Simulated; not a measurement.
**Molecular dynamics of SnH$_{5}$F (part 1 of 3)**

The run: molecular dynamics of SnH$_{5}$F. Method and program: RKS BLYP-D4/def2-SVP.

It belongs to a series of runs on one base structure; here: dynamics from the highest image of the converged band. Figures and captions count atoms from 1; the log counts them from 0 in places.

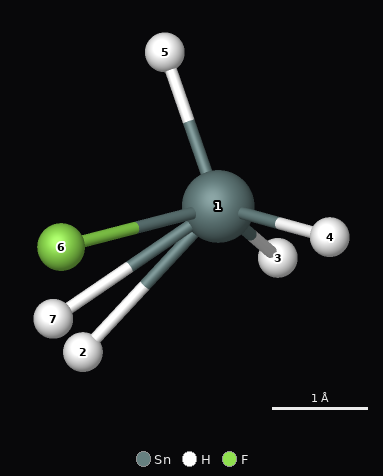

**Figure 1.** The input geometry (ball-and-stick view, seen at a tilt; atoms are numbered from 1 in the order of the input). Sticks mark near contacts.

**Results in brief**

| quantity | value |
| --- | --- |
| outcome | finished |
| mean temperature over the second half | 1601 K |
| trajectory | 200 steps, 100 fs |
| ensemble | nve |
| temperature in the input | 100.0 K |
| time step | 0.5 fs |
| potential energy (last step) | −8624.2461 eV |
| mean-field energy (last step) | −8624.1117 eV |
| largest force (length of the vector) (last step) | 4.771 eV/Å |
| hardware | 1 thread of Arm Neoverse V1, 24 GiB of memory available, shared host |
| wall time | 4.9 min |
| peak memory | 0.1 GiB |

So short a trajectory is not equilibrated.

**Input file**
```yaml
crystal:
  periodic: [false, false, false]
  atoms:
    - { symbol: Sn, position_ang: [-0.192913, -1.0e-06, -0.162362] }
    - { symbol: H, position_ang: [-0.04016, 4.0e-06, 1.956452] }
    - { symbol: H, position_ang: [1.547572, -1.0e-06, -0.052583] }
    - { symbol: H, position_ang: [-0.701507, 1.478503, -0.891701] }
    - { symbol: H, position_ang: [-0.701509, -1.478502, -0.891703] }
    - { symbol: F, position_ang: [-2.026435, 1.0e-06, 1.138587] }
    - { symbol: H, position_ang: [-1.026347, -3.0e-06, 1.83261] }
basis:
  gaussian: { orbitals: def2-SVP }
hamiltonian:
  xc: blyp
  dispersion: d4
md:
  timestep: 0.5
  n_steps: 200
  ensemble: nve
  temperature: 100.0
  initial_velocities: maxwell_boltzmann
  seed: 9553
```

Launched with:
```bash
dft run input.yaml --threads 1 --pin off --max-ram 2048MiB --backend cpu --events-out ev --progress --plain --runs-dir out
```

**Log**
```
Engine: dft, aarch64-unknown-linux-gnu
Functional definition: BLYP
  parameter beta = 0.0042
  parameter a = 0.04918
  parameter b = 0.132
  parameter c = 0.2533
  parameter d = 0.349
  exchange = b88_x(beta = beta)
  correlation = lyp_c(a = a, b = b, c = c, d = d)
729 factors; their error is unknown
mean field evaluation 1: about -8620.5698 eV, gradient 3.6e1 eV
mean field evaluation 2: about -8601.3425 eV, gradient 1.1e2 eV
mean field evaluation 4: about -8623.0692 eV, gradient 4.5e0 eV
mean field evaluation 8: about -8623.1151 eV, gradient 4.6e-2 eV
mean field evaluation 16: about -8623.0981 eV, gradient 5.1e-6 eV
mean field -8623.09807783 eV, -316.8930094144 hartree, gradient 5.1e-6 eV, S^2 0.000000; 0 other end points of the search recorded, 0 dependent functions left out
the calculation of the forces begins
reference -8623.09840076 eV, -316.8930212820 hartree; 18, 18 occupied and 47, 47 virtual orbitals, 729 factors
md step     0: t =     0.00 fs  T =   100.0 K  F+E_penalty+E_count = -8623.30248848 eV  E_kin = 0.064630 eV  conserved = -8623.23785849 eV  (24 SCF iters)
these checks for a lower state are left out or cut short: starts, cluster_reference, orbital_swaps, neighbouring_geometries, increment
729 factors; their error is unknown
mean field -8623.09847319 eV, -316.8930239435 hartree, gradient 6.4e-6 eV, S^2 0.000000; 0 other end points of the search recorded, 0 dependent functions left out
the calculation of the forces begins
reference -8623.09879623 eV, -316.8930358150 hartree; 18, 18 occupied and 47, 47 virtual orbitals, 729 factors
md step     1: t =     0.50 fs  T =    99.4 K  F+E_penalty+E_count = -8623.30208971 eV  E_kin = 0.064233 eV  conserved = -8623.23785707 eV  (29 SCF iters)
[... from here on the SCF iterations and repeated set-up lines of each step are left out, up to the last step ...]
md step     2: t =     1.00 fs  T =    97.8 K  F+E_penalty+E_count = -8623.30103247 eV  E_kin = 0.063179 eV  conserved = -8623.23785340 eV  (28 SCF iters)
md step     3: t =     1.50 fs  T =    95.2 K  F+E_penalty+E_count = -8623.29937360 eV  E_kin = 0.061526 eV  conserved = -8623.23784768 eV  (28 SCF iters)
md step     4: t =     2.00 fs  T =    91.9 K  F+E_penalty+E_count = -8623.29720297 eV  E_kin = 0.059363 eV  conserved = -8623.23784006 eV  (29 SCF iters)
md step     5: t =     2.50 fs  T =    87.9 K  F+E_penalty+E_count = -8623.29464007 eV  E_kin = 0.056809 eV  conserved = -8623.23783088 eV  (28 SCF iters)
md step     6: t =     3.00 fs  T =    83.6 K  F+E_penalty+E_count = -8623.29182931 eV  E_kin = 0.054009 eV  conserved = -8623.23782045 eV  (28 SCF iters)
md step     7: t =     3.50 fs  T =    79.1 K  F+E_penalty+E_count = -8623.28893489 eV  E_kin = 0.051126 eV  conserved = -8623.23780914 eV  (28 SCF iters)
md step     8: t =     4.00 fs  T =    74.8 K  F+E_penalty+E_count = -8623.28613505 eV  E_kin = 0.048338 eV  conserved = -8623.23779733 eV  (28 SCF iters)
md step     9: t =     4.50 fs  T =    70.9 K  F+E_penalty+E_count = -8623.28361597 eV  E_kin = 0.045831 eV  conserved = -8623.23778540 eV  (28 SCF iters)
md step    10: t =     5.00 fs  T =    67.8 K  F+E_penalty+E_count = -8623.28156562 eV  E_kin = 0.043792 eV  conserved = -8623.23777375 eV  (29 SCF iters)
md step    11: t =     5.50 fs  T =    65.6 K  F+E_penalty+E_count = -8623.28016803 eV  E_kin = 0.042405 eV  conserved = -8623.23776287 eV  (28 SCF iters)
md step    12: t =     6.00 fs  T =    64.7 K  F+E_penalty+E_count = -8623.27959731 eV  E_kin = 0.041845 eV  conserved = -8623.23775274 eV  (29 SCF iters)
md step    13: t =     6.50 fs  T =    65.4 K  F+E_penalty+E_count = -8623.28001413 eV  E_kin = 0.042270 eV  conserved = -8623.23774382 eV  (29 SCF iters)
md step    14: t =     7.00 fs  T =    67.8 K  F+E_penalty+E_count = -8623.28156113 eV  E_kin = 0.043825 eV  conserved = -8623.23773637 eV  (29 SCF iters)
md step    15: t =     7.50 fs  T =    72.1 K  F+E_penalty+E_count = -8623.28435957 eV  E_kin = 0.046629 eV  conserved = -8623.23773072 eV  (29 SCF iters)
md step    16: t =     8.00 fs  T =    78.6 K  F+E_penalty+E_count = -8623.28850572 eV  E_kin = 0.050779 eV  conserved = -8623.23772718 eV  (28 SCF iters)
md step    17: t =     8.50 fs  T =    87.2 K  F+E_penalty+E_count = -8623.29406748 eV  E_kin = 0.056341 eV  conserved = -8623.23772603 eV  (26 SCF iters)
md step    18: t =     9.00 fs  T =    98.0 K  F+E_penalty+E_count = -8623.30108251 eV  E_kin = 0.063355 eV  conserved = -8623.23772710 eV  (26 SCF iters)
md step    19: t =     9.50 fs  T =   111.1 K  F+E_penalty+E_count = -8623.30956202 eV  E_kin = 0.071832 eV  conserved = -8623.23772979 eV  (27 SCF iters)
md step    20: t =    10.00 fs  T =   126.5 K  F+E_penalty+E_count = -8623.31950243 eV  E_kin = 0.081770 eV  conserved = -8623.23773257 eV  (27 SCF iters)
md step    21: t =    10.50 fs  T =   144.2 K  F+E_penalty+E_count = -8623.33090800 eV  E_kin = 0.093175 eV  conserved = -8623.23773348 eV  (26 SCF iters)
md step    22: t =    11.00 fs  T =   164.1 K  F+E_penalty+E_count = -8623.34381968 eV  E_kin = 0.106089 eV  conserved = -8623.23773058 eV  (26 SCF iters)
md step    23: t =    11.50 fs  T =   186.6 K  F+E_penalty+E_count = -8623.35834232 eV  E_kin = 0.120619 eV  conserved = -8623.23772283 eV  (27 SCF iters)
md step    24: t =    12.00 fs  T =   211.9 K  F+E_penalty+E_count = -8623.37465759 eV  E_kin = 0.136947 eV  conserved = -8623.23771084 eV  (27 SCF iters)
md step    25: t =    12.50 fs  T =   240.3 K  F+E_penalty+E_count = -8623.39300986 eV  E_kin = 0.155313 eV  conserved = -8623.23769707 eV  (26 SCF iters, 3 dispersion substeps)
md step    26: t =    13.00 fs  T =   272.3 K  F+E_penalty+E_count = -8623.41365979 eV  E_kin = 0.175973 eV  conserved = -8623.23768667 eV  (26 SCF iters, 3 dispersion substeps)
md step    27: t =    13.50 fs  T =   308.1 K  F+E_penalty+E_count = -8623.43680940 eV  E_kin = 0.199125 eV  conserved = -8623.23768456 eV  (26 SCF iters, 3 dispersion substeps)
md step    28: t =    14.00 fs  T =   347.9 K  F+E_penalty+E_count = -8623.46252664 eV  E_kin = 0.224833 eV  conserved = -8623.23769355 eV  (26 SCF iters, 3 dispersion substeps)
md step    29: t =    14.50 fs  T =   391.4 K  F+E_penalty+E_count = -8623.49070355 eV  E_kin = 0.252991 eV  conserved = -8623.23771260 eV  (26 SCF iters, 3 dispersion substeps)
md step    30: t =    15.00 fs  T =   438.4 K  F+E_penalty+E_count = -8623.52107494 eV  E_kin = 0.283338 eV  conserved = -8623.23773673 eV  (25 SCF iters, 3 dispersion substeps)
md step    31: t =    15.50 fs  T =   488.2 K  F+E_penalty+E_count = -8623.55329756 eV  E_kin = 0.315538 eV  conserved = -8623.23775923 eV  (25 SCF iters, 3 dispersion substeps)
md step    32: t =    16.00 fs  T =   540.4 K  F+E_penalty+E_count = -8623.58705537 eV  E_kin = 0.349281 eV  conserved = -8623.23777453 eV  (26 SCF iters, 3 dispersion substeps)
md step    33: t =    16.50 fs  T =   594.7 K  F+E_penalty+E_count = -8623.62214182 eV  E_kin = 0.384360 eV  conserved = -8623.23778134 eV  (26 SCF iters, 3 dispersion substeps)
md step    34: t =    17.00 fs  T =   650.9 K  F+E_penalty+E_count = -8623.65847831 eV  E_kin = 0.420695 eV  conserved = -8623.23778300 eV  (25 SCF iters, 3 dispersion substeps)
md step    35: t =    17.50 fs  T =   709.1 K  F+E_penalty+E_count = -8623.69606242 eV  E_kin = 0.458277 eV  conserved = -8623.23778571 eV  (25 SCF iters, 3 dispersion substeps)
md step    36: t =    18.00 fs  T =   769.1 K  F+E_penalty+E_count = -8623.73487281 eV  E_kin = 0.497077 eV  conserved = -8623.23779601 eV  (25 SCF iters, 3 dispersion substeps)
md step    37: t =    18.50 fs  T =   830.8 K  F+E_penalty+E_count = -8623.77477319 eV  E_kin = 0.536955 eV  conserved = -8623.23781781 eV  (26 SCF iters, 3 dispersion substeps)
md step    38: t =    19.00 fs  T =   893.7 K  F+E_penalty+E_count = -8623.81545787 eV  E_kin = 0.577608 eV  conserved = -8623.23785023 eV  (24 SCF iters, 3 dispersion substeps)
md step    39: t =    19.50 fs  T =   957.1 K  F+E_penalty+E_count = -8623.85646772 eV  E_kin = 0.618581 eV  conserved = -8623.23788642 eV  (27 SCF iters, 3 dispersion substeps)
md step    40: t =    20.00 fs  T =  1020.2 K  F+E_penalty+E_count = -8623.89728986 eV  E_kin = 0.659374 eV  conserved = -8623.23791553 eV  (27 SCF iters, 3 dispersion substeps)
md step    41: t =    20.50 fs  T =  1082.5 K  F+E_penalty+E_count = -8623.93751666 eV  E_kin = 0.699589 eV  conserved = -8623.23792763 eV  (27 SCF iters, 3 dispersion substeps)
md step    42: t =    21.00 fs  T =  1143.5 K  F+E_penalty+E_count = -8623.97699015 eV  E_kin = 0.739070 eV  conserved = -8623.23792061 eV  (27 SCF iters, 3 dispersion substeps)
md step    43: t =    21.50 fs  T =  1203.7 K  F+E_penalty+E_count = -8624.01582979 eV  E_kin = 0.777926 eV  conserved = -8623.23790363 eV  (27 SCF iters, 3 dispersion substeps)
md step    44: t =    22.00 fs  T =  1263.2 K  F+E_penalty+E_count = -8624.05429094 eV  E_kin = 0.816397 eV  conserved = -8623.23789346 eV  (27 SCF iters, 3 dispersion substeps)
md step    45: t =    22.50 fs  T =  1322.3 K  F+E_penalty+E_count = -8624.09251613 eV  E_kin = 0.854613 eV  conserved = -8623.23790280 eV  (27 SCF iters, 3 dispersion substeps)
md step    46: t =    23.00 fs  T =  1380.8 K  F+E_penalty+E_count = -8624.13034527 eV  E_kin = 0.892414 eV  conserved = -8623.23793177 eV  (25 SCF iters, 3 dispersion substeps)
md step    47: t =    23.50 fs  T =  1438.0 K  F+E_penalty+E_count = -8624.16732234 eV  E_kin = 0.929356 eV  conserved = -8623.23796637 eV  (25 SCF iters, 3 dispersion substeps)
md step    48: t =    24.00 fs  T =  1493.0 K  F+E_penalty+E_count = -8624.20290509 eV  E_kin = 0.964916 eV  conserved = -8623.23798947 eV  (25 SCF iters, 3 dispersion substeps)
md step    49: t =    24.50 fs  T =  1545.3 K  F+E_penalty+E_count = -8624.23672946 eV  E_kin = 0.998738 eV  conserved = -8623.23799116 eV  (25 SCF iters, 3 dispersion substeps)
md step    50: t =    25.00 fs  T =  1594.9 K  F+E_penalty+E_count = -8624.26875919 eV  E_kin = 1.030785 eV  conserved = -8623.23797468 eV  (26 SCF iters, 3 dispersion substeps)
md step    51: t =    25.50 fs  T =  1642.1 K  F+E_penalty+E_count = -8624.29923678 eV  E_kin = 1.061284 eV  conserved = -8623.23795303 eV  (25 SCF iters, 3 dispersion substeps)
md step    52: t =    26.00 fs  T =  1687.4 K  F+E_penalty+E_count = -8624.32848534 eV  E_kin = 1.090544 eV  conserved = -8623.23794134 eV  (25 SCF iters, 3 dispersion substeps)
md step    53: t =    26.50 fs  T =  1731.0 K  F+E_penalty+E_count = -8624.35668036 eV  E_kin = 1.118731 eV  conserved = -8623.23794908 eV  (25 SCF iters, 3 dispersion substeps)
md step    54: t =    27.00 fs  T =  1772.8 K  F+E_penalty+E_count = -8624.38370449 eV  E_kin = 1.145729 eV  conserved = -8623.23797580 eV  (26 SCF iters, 3 dispersion substeps)
md step    55: t =    27.50 fs  T =  1812.1 K  F+E_penalty+E_count = -8624.40915124 eV  E_kin = 1.171139 eV  conserved = -8623.23801177 eV  (25 SCF iters, 3 dispersion substeps)
md step    56: t =    28.00 fs  T =  1848.1 K  F+E_penalty+E_count = -8624.43248049 eV  E_kin = 1.194440 eV  conserved = -8623.23804027 eV  (25 SCF iters, 3 dispersion substeps)
md step    57: t =    28.50 fs  T =  1880.3 K  F+E_penalty+E_count = -8624.45326703 eV  E_kin = 1.215219 eV  conserved = -8623.23804774 eV  (25 SCF iters, 3 dispersion substeps)
md step    58: t =    29.00 fs  T =  1908.4 K  F+E_penalty+E_count = -8624.47140379 eV  E_kin = 1.233370 eV  conserved = -8623.23803364 eV  (26 SCF iters, 3 dispersion substeps)
md step    59: t =    29.50 fs  T =  1932.7 K  F+E_penalty+E_count = -8624.48711837 eV  E_kin = 1.249108 eV  conserved = -8623.23801029 eV  (26 SCF iters, 3 dispersion substeps)
md step    60: t =    30.00 fs  T =  1953.9 K  F+E_penalty+E_count = -8624.50077792 eV  E_kin = 1.262780 eV  conserved = -8623.23799791 eV  (26 SCF iters, 3 dispersion substeps)
md step    61: t =    30.50 fs  T =  1972.1 K  F+E_penalty+E_count = -8624.51257808 eV  E_kin = 1.274566 eV  conserved = -8623.23801217 eV  (25 SCF iters, 3 dispersion substeps)
md step    62: t =    31.00 fs  T =  1987.1 K  F+E_penalty+E_count = -8624.52231654 eV  E_kin = 1.284266 eV  conserved = -8623.23805102 eV  (24 SCF iters, 3 dispersion substeps)
md step    63: t =    31.50 fs  T =  1998.1 K  F+E_penalty+E_count = -8624.52943589 eV  E_kin = 1.291343 eV  conserved = -8623.23809301 eV  (25 SCF iters, 3 dispersion substeps)
md step    64: t =    32.00 fs  T =  2004.1 K  F+E_penalty+E_count = -8624.53333588 eV  E_kin = 1.295220 eV  conserved = -8623.23811549 eV  (26 SCF iters, 3 dispersion substeps)
md step    65: t =    32.50 fs  T =  2004.6 K  F+E_penalty+E_count = -8624.53370525 eV  E_kin = 1.295594 eV  conserved = -8623.23811171 eV  (25 SCF iters, 3 dispersion substeps)
md step    66: t =    33.00 fs  T =  1999.9 K  F+E_penalty+E_count = -8624.53063264 eV  E_kin = 1.292542 eV  conserved = -8623.23809092 eV  (26 SCF iters, 3 dispersion substeps)
md step    67: t =    33.50 fs  T =  1990.4 K  F+E_penalty+E_count = -8624.52448076 eV  E_kin = 1.286414 eV  conserved = -8623.23806699 eV  (26 SCF iters, 3 dispersion substeps)
md step    68: t =    34.00 fs  T =  1976.8 K  F+E_penalty+E_count = -8624.51566194 eV  E_kin = 1.277609 eV  conserved = -8623.23805311 eV  (26 SCF iters, 3 dispersion substeps)
md step    69: t =    34.50 fs  T =  1959.4 K  F+E_penalty+E_count = -8624.50442627 eV  E_kin = 1.266369 eV  conserved = -8623.23805745 eV  (25 SCF iters, 3 dispersion substeps)
md step    70: t =    35.00 fs  T =  1938.2 K  F+E_penalty+E_count = -8624.49074619 eV  E_kin = 1.252670 eV  conserved = -8623.23807616 eV  (25 SCF iters, 3 dispersion substeps)
md step    71: t =    35.50 fs  T =  1912.9 K  F+E_penalty+E_count = -8624.47437771 eV  E_kin = 1.236282 eV  conserved = -8623.23809528 eV  (26 SCF iters, 3 dispersion substeps)
md step    72: t =    36.00 fs  T =  1883.0 K  F+E_penalty+E_count = -8624.45507563 eV  E_kin = 1.216978 eV  conserved = -8623.23809720 eV  (25 SCF iters, 3 dispersion substeps)
md step    73: t =    36.50 fs  T =  1848.7 K  F+E_penalty+E_count = -8624.43286410 eV  E_kin = 1.194794 eV  conserved = -8623.23806963 eV  (25 SCF iters, 3 dispersion substeps)
md step    74: t =    37.00 fs  T =  1810.6 K  F+E_penalty+E_count = -8624.40821118 eV  E_kin = 1.170194 eV  conserved = -8623.23801710 eV  (25 SCF iters, 3 dispersion substeps)
md step    75: t =    37.50 fs  T =  1770.1 K  F+E_penalty+E_count = -8624.38195721 eV  E_kin = 1.143997 eV  conserved = -8623.23795975 eV  (26 SCF iters, 3 dispersion substeps)
md step    76: t =    38.00 fs  T =  1728.4 K  F+E_penalty+E_count = -8624.35501292 eV  E_kin = 1.117093 eV  conserved = -8623.23791986 eV  (24 SCF iters, 3 dispersion substeps)
md step    77: t =    38.50 fs  T =  1686.7 K  F+E_penalty+E_count = -8624.32802710 eV  E_kin = 1.090122 eV  conserved = -8623.23790550 eV  (24 SCF iters, 3 dispersion substeps)
md step    78: t =    39.00 fs  T =  1645.3 K  F+E_penalty+E_count = -8624.30126103 eV  E_kin = 1.063355 eV  conserved = -8623.23790626 eV  (26 SCF iters, 3 dispersion substeps)
md step    79: t =    39.50 fs  T =  1604.3 K  F+E_penalty+E_count = -8624.27474613 eV  E_kin = 1.036845 eV  conserved = -8623.23790139 eV  (25 SCF iters, 3 dispersion substeps)
md step    80: t =    40.00 fs  T =  1563.9 K  F+E_penalty+E_count = -8624.24859704 eV  E_kin = 1.010722 eV  conserved = -8623.23787539 eV  (26 SCF iters, 3 dispersion substeps)
md step    81: t =    40.50 fs  T =  1524.7 K  F+E_penalty+E_count = -8624.22324801 eV  E_kin = 0.985420 eV  conserved = -8623.23782790 eV  (26 SCF iters, 3 dispersion substeps)
md step    82: t =    41.00 fs  T =  1488.0 K  F+E_penalty+E_count = -8624.19946117 eV  E_kin = 0.961690 eV  conserved = -8623.23777164 eV  (25 SCF iters, 3 dispersion substeps)
md step    83: t =    41.50 fs  T =  1455.1 K  F+E_penalty+E_count = -8624.17812540 eV  E_kin = 0.940400 eV  conserved = -8623.23772517 eV  (24 SCF iters, 3 dispersion substeps)
md step    84: t =    42.00 fs  T =  1427.0 K  F+E_penalty+E_count = -8624.15997367 eV  E_kin = 0.922272 eV  conserved = -8623.23770212 eV  (24 SCF iters, 3 dispersion substeps)
md step    85: t =    42.50 fs  T =  1404.4 K  F+E_penalty+E_count = -8624.14537271 eV  E_kin = 0.907667 eV  conserved = -8623.23770529 eV  (25 SCF iters, 3 dispersion substeps)
md step    86: t =    43.00 fs  T =  1387.2 K  F+E_penalty+E_count = -8624.13427960 eV  E_kin = 0.896554 eV  conserved = -8623.23772555 eV  (25 SCF iters, 3 dispersion substeps)
md step    87: t =    43.50 fs  T =  1375.0 K  F+E_penalty+E_count = -8624.12638250 eV  E_kin = 0.888636 eV  conserved = -8623.23774625 eV  (24 SCF iters, 3 dispersion substeps)
md step    88: t =    44.00 fs  T =  1367.2 K  F+E_penalty+E_count = -8624.12135745 eV  E_kin = 0.883606 eV  conserved = -8623.23775192 eV  (25 SCF iters, 3 dispersion substeps)
md step    89: t =    44.50 fs  T =  1363.7 K  F+E_penalty+E_count = -8624.11910670 eV  E_kin = 0.881369 eV  conserved = -8623.23773785 eV  (25 SCF iters, 3 dispersion substeps)
md step    90: t =    45.00 fs  T =  1364.9 K  F+E_penalty+E_count = -8624.11982868 eV  E_kin = 0.882114 eV  conserved = -8623.23771504 eV  (25 SCF iters, 3 dispersion substeps)
md step    91: t =    45.50 fs  T =  1371.1 K  F+E_penalty+E_count = -8624.12384929 eV  E_kin = 0.886145 eV  conserved = -8623.23770451 eV  (24 SCF iters, 3 dispersion substeps)
md step    92: t =    46.00 fs  T =  1382.6 K  F+E_penalty+E_count = -8624.13130411 eV  E_kin = 0.893581 eV  conserved = -8623.23772264 eV  (24 SCF iters, 3 dispersion substeps)
md step    93: t =    46.50 fs  T =  1398.9 K  F+E_penalty+E_count = -8624.14189405 eV  E_kin = 0.904126 eV  conserved = -8623.23776807 eV  (25 SCF iters, 3 dispersion substeps)
md step    94: t =    47.00 fs  T =  1419.0 K  F+E_penalty+E_count = -8624.15490622 eV  E_kin = 0.917084 eV  conserved = -8623.23782226 eV  (24 SCF iters, 3 dispersion substeps)
md step    95: t =    47.50 fs  T =  1441.5 K  F+E_penalty+E_count = -8624.16949178 eV  E_kin = 0.931629 eV  conserved = -8623.23786313 eV  (25 SCF iters, 3 dispersion substeps)
md step    96: t =    48.00 fs  T =  1465.5 K  F+E_penalty+E_count = -8624.18500049 eV  E_kin = 0.947121 eV  conserved = -8623.23787953 eV  (25 SCF iters, 3 dispersion substeps)
md step    97: t =    48.50 fs  T =  1490.4 K  F+E_penalty+E_count = -8624.20115276 eV  E_kin = 0.963276 eV  conserved = -8623.23787627 eV  (24 SCF iters, 3 dispersion substeps)
md step    98: t =    49.00 fs  T =  1516.5 K  F+E_penalty+E_count = -8624.21796870 eV  E_kin = 0.980100 eV  conserved = -8623.23786870 eV  (25 SCF iters, 3 dispersion substeps)
md step    99: t =    49.50 fs  T =  1543.6 K  F+E_penalty+E_count = -8624.23553241 eV  E_kin = 0.997660 eV  conserved = -8623.23787281 eV  (25 SCF iters, 3 dispersion substeps)
md step   100: t =    50.00 fs  T =  1571.8 K  F+E_penalty+E_count = -8624.25374404 eV  E_kin = 1.015847 eV  conserved = -8623.23789697 eV  (26 SCF iters, 3 dispersion substeps)
md step   101: t =    50.50 fs  T =  1600.3 K  F+E_penalty+E_count = -8624.27218966 eV  E_kin = 1.034252 eV  conserved = -8623.23793810 eV  (26 SCF iters, 3 dispersion substeps)
```
